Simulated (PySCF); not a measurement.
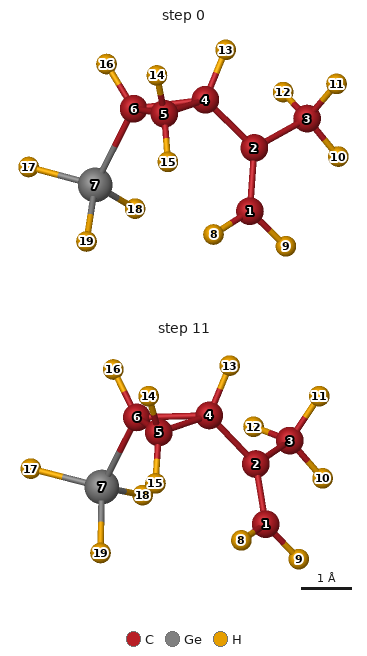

The structure of C₆H₁₂Ge before (top) and after (bottom) a relaxation, at one scale.

A ball-and-stick model, seen at a tilt.

The start comes from GFN2-xTB. Its atoms were then displaced at random by about 0.01 Å.

Computed with PBE0-D3(BJ)/def2-SVP geometry optimisation, gas phase (PySCF 2.14.0, density-fitted response routines). 

> What changed between the two?

The largest move after the best rigid fit is that of H8, 0.93 Å. By element the largest moves are H 0.93 Å, C 0.54 Å, Ge 0.36 Å. Some distances before and after: Ge7–H17 1.491 → 1.543 Å, C4–C6 1.480 → 1.520 Å, Ge7–H18 1.504 → 1.541 Å, C1–C2 1.310 → 1.339 Å. Among the angles between lasting bonds that change: C2–C4–H13 108.6° → 113.2°, C6–C4–H13 118.2° → 114.0°, C2–C1–H8 125.7° → 121.8°. Among other motions, torsion angles change about C2–C4 by about 30°. Over 11 geometry steps the energy falls by 28.7 kJ/mol. Cost: 5.6 min on 1 thread of Arm Neoverse N1, on a shared host.
